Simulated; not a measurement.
A series of calculations on C2H2ClSi

## 1. Relaxation

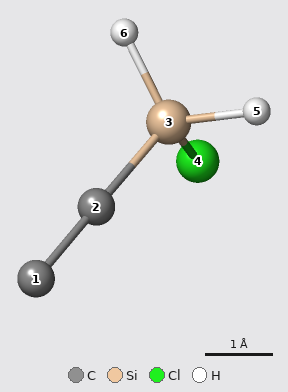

This is the input geometry for a relaxation of C2H2ClSi (multiplicity 2) (coarse preliminary run). A ball-and-stick model, seen from a free direction.

Method: UKS PBE-D4/def2-SVP.

Input
```yaml
crystal:
  periodic: [false, false, false]
  atoms:
    - {symbol: C, position_ang: [1.003300, -2.391500, 1.302200]}
    - {symbol: C, position_ang: [0.460700, -1.052400, 0.601200]}
    - {symbol: Si, position_ang: [-0.141800, 0.528700, -0.233000]}
    - {symbol: Cl, position_ang: [-1.757300, 0.199800, -1.284200]}
    - {symbol: H, position_ang: [0.895800, 1.043200, -1.202800]}
    - {symbol: H, position_ang: [-0.418700, 1.608200, 0.770400]}
basis:
  gaussian: {orbitals: def2-SVP}
magnetization: {spin_polarized: true, initial_magnetization: 1}
hamiltonian: {xc: pbe, dispersion: d4}
relax: {f_tol: 0.03, max_steps: 250}
```

Question: Where does the relaxation end?

Answer: The atom that moves furthest after the best rigid fit is C1 (0.37 Å). By element the largest moves are C 0.37 Å, H 0.15 Å, Cl 0.11 Å, Si 0.07 Å. Some distances before and after: C1–C2 1.606 → 1.239 Å, Si3–Cl4 1.955 → 2.076 Å, C2–Si3 1.886 → 1.837 Å, Si3–H5 1.511 → 1.497 Å. Among the angles between lasting bonds that change: C1–C2–Si3 178.9° → 171.5°, H5–Si3–H6 108.1° → 111.6°, C2–Si3–H6 111.5° → 108.6°. The optimiser took 7 steps. The run took roughly 90 core-seconds on a shared host.

Final geometry:

```xyz
6

C     0.9149   -2.0965    1.1017
C     0.4381   -1.0427    0.6574
Si   -0.0898    0.4917   -0.2029
Cl   -1.8195    0.1111   -1.2860
H     0.9867    0.9347   -1.1435
H    -0.3885    1.5377    0.8271
```

The end point in the same view:

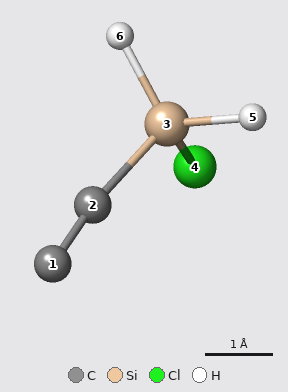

## 2. Relaxation

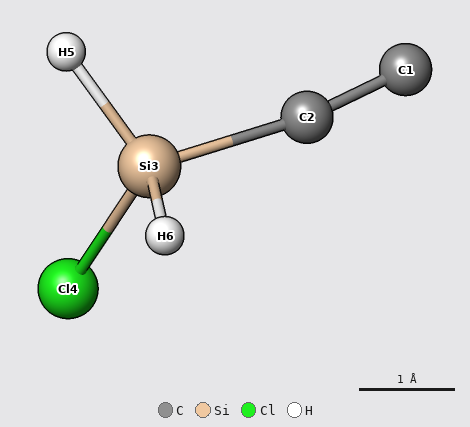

Starting structure of C$_{2}$H$_{2}$ClSi (multiplicity 2). A ball-and-stick model, seen from a free direction.

All numbers below come from UKS PBE0-D4/def2-TZVP.

The input:
```yaml
crystal:
  periodic: [false, false, false]
  atoms:
    - {symbol: C, position_ang: [0.916214, -2.097928, 1.097914]}
    - {symbol: C, position_ang: [0.438824, -1.043632, 0.655522]}
    - {symbol: Si, position_ang: [-0.090018, 0.491950, -0.202092]}
    - {symbol: Cl, position_ang: [-1.820566, 0.112682, -1.284225]}
    - {symbol: H, position_ang: [0.985569, 0.936502, -1.142973]}
    - {symbol: H, position_ang: [-0.388024, 1.536426, 0.829654]}
basis:
  gaussian: {orbitals: def2-TZVP}
magnetization: {spin_polarized: true, initial_magnetization: 1}
hamiltonian: {xc: pbe0, dispersion: d4}
relax: {f_tol: 0.005, max_steps: 200}
```

Predict the outcome.

Answer. The atom that moves furthest after the best rigid fit is C1 (0.073 Å). Largest moves by element: C 0.073 Å, H 0.043 Å, Cl 0.032 Å, Si 0.009 Å. Some distances before and after: Si3–Cl4 2.076 → 2.045 Å, C1–C2 1.239 → 1.212 Å, Si3–H5 1.497 → 1.477 Å, C2–Si3 1.837 → 1.820 Å. Bond angles that change, for instance: C1–C2–Si3 171.5° → 178.6°. The energy falls by 0.057 eV in 5 accepted moves (6 points after the start). The largest force component goes from 2 to 0.00065 eV/Å. The line search rejected the trial step at point 5 of the run, counted from 0. The run took of the order of 2.6 core-minutes on a shared host.

The structure at the end:

```xyz
6

C     0.8686   -2.0593    1.1381
C     0.4731   -1.0509    0.5949
Si   -0.0848    0.4854   -0.2059
Cl   -1.7954    0.1152   -1.2640
H     0.9594    0.9511   -1.1414
H    -0.3789    1.4945    0.8321
```

After the run, drawn alike:

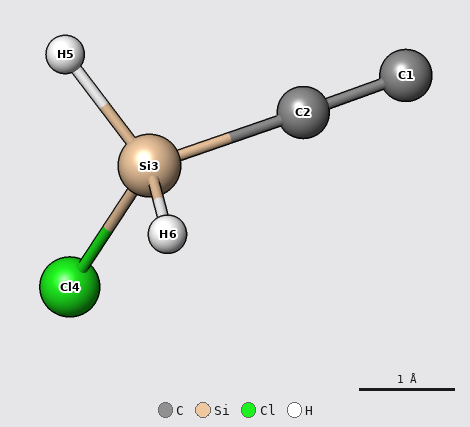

## 3. A change

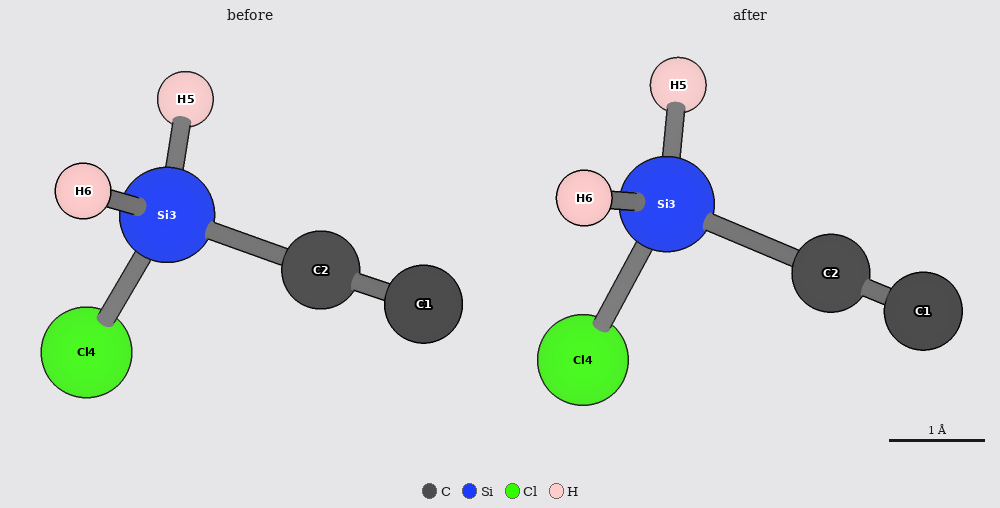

Left: C2H2ClSi (multiplicity 2). Right: the same structure after one change, at the same scale. Style: ball-and-stick. Shown at a tilt.

Level of theory: UKS PBE-D4/def2-TZVPP.

### Which change leads from the left to the right?

All atoms are moved at random (σ = 0.12 Å) from the PBE0-D4/def2-TZVP minimum.

### What does the change do?

The energy rises by 33.9 kcal/mol. The largest force is 20 eV/Å, on C2. The forces point partly back along the displacements (cosine −0.36). At other levels of theory the same distortion costs 33.5 kcal/mol (UKS r2SCAN-D4/def2-TZVPP), 32.6 kcal/mol (UKS PBE0-D4/def2-TZVPP), 31.7 kcal/mol (UKS wB97M-V/def2-TZVPP), 35.3 kcal/mol (UHF-CCSD(T), frozen core/def2-TZVPP). Near-neighbour distances before and after: C2–Si3 1.820 → 2.007 Å, Si3–Cl4 2.045 → 2.180 Å, C1–C2 1.212 → 1.096 Å, Si3–H5 1.477 → 1.536 Å. Bond angles that change, for instance: Cl4–Si3–H6 108.7° → 101.4°, C2–Si3–H5 109.2° → 115.6°.

## 4. Distortion

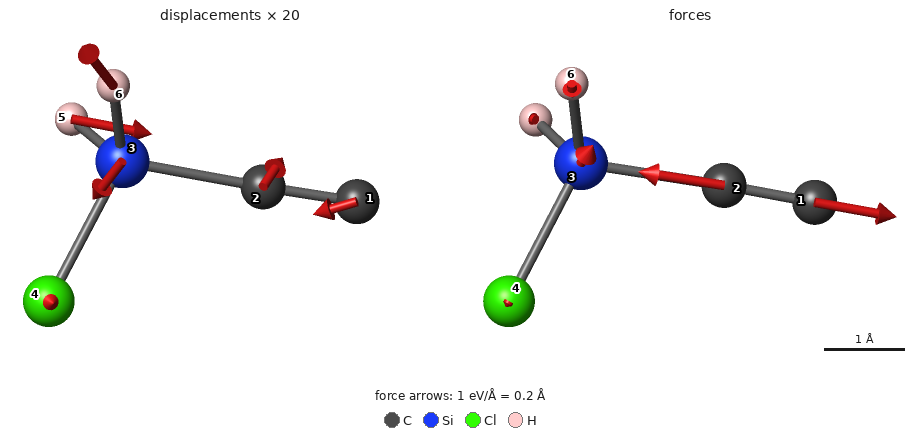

Left: C2H2ClSi (multiplicity 2), with red arrows for the displacements applied to it. Right: the displaced structure with the computed forces. A ball-and-stick model, seen at a tilt.

The calculation used an electronic-structure code, UHF-CCSD(T), frozen core/def2-TZVPP.

> Where do the forces point?

All atoms are moved at random (σ = 0.04 Å) from the PBE0-D4/def2-TZVP minimum. It costs 4.92 kcal/mol. The largest force is 5.6 eV/Å, on C2. The forces point partly back along the displacements (cosine −0.47). At other levels of theory the same distortion costs 4.70 kcal/mol (UKS PBE-D4/def2-TZVPP), 4.25 kcal/mol (UKS r2SCAN-D4/def2-TZVPP), 3.85 kcal/mol (UKS PBE0-D4/def2-TZVPP), 3.81 kcal/mol (UKS wB97M-V/def2-TZVPP). Some distances before and after: Si3–H6 1.477 → 1.565 Å, C1–C2 1.212 → 1.174 Å, Si3–H5 1.477 → 1.442 Å, C2–Si3 1.820 → 1.843 Å. Among the angles between lasting bonds that change: Cl4–Si3–H5 108.7° → 111.9°, C2–Si3–H5 109.2° → 106.7°.

## 5. Distortion

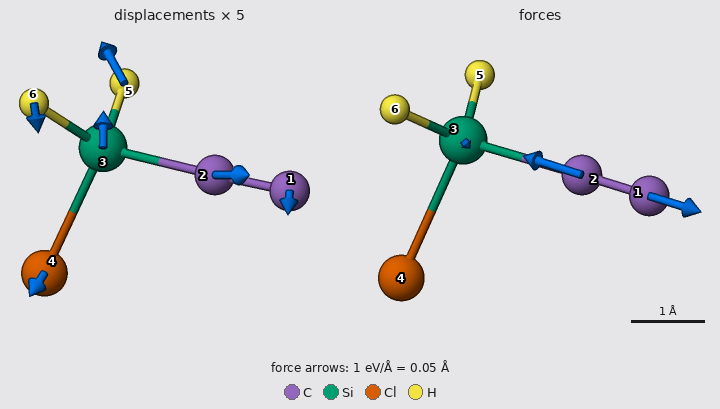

Left: C2H2ClSi (multiplicity 2), with blue arrows for the displacements applied to it. Right: the displaced structure with the computed forces. A ball-and-stick model, seen at a tilt.

All numbers below come from UKS PBE-D4/def2-TZVPP.

### How do the forces relate to the distortion?

All atoms are moved at random (σ = 0.12 Å) from the PBE0-D4/def2-TZVP minimum. It costs 33.9 kcal/mol. The largest force is 20 eV/Å, on C2. The forces point partly back along the displacements (cosine −0.36). At other levels of theory the same distortion costs 33.5 kcal/mol (UKS r2SCAN-D4/def2-TZVPP), 32.6 kcal/mol (UKS PBE0-D4/def2-TZVPP), 31.7 kcal/mol (UKS wB97M-V/def2-TZVPP), 35.3 kcal/mol (UHF-CCSD(T), frozen core/def2-TZVPP). Near-neighbour distances before and after: C2–Si3 1.820 → 2.007 Å, Si3–Cl4 2.045 → 2.180 Å, C1–C2 1.212 → 1.096 Å, Si3–H5 1.477 → 1.536 Å. Among the angles between lasting bonds that change: Cl4–Si3–H6 108.7° → 101.4°, C2–Si3–H5 109.2° → 115.6°.
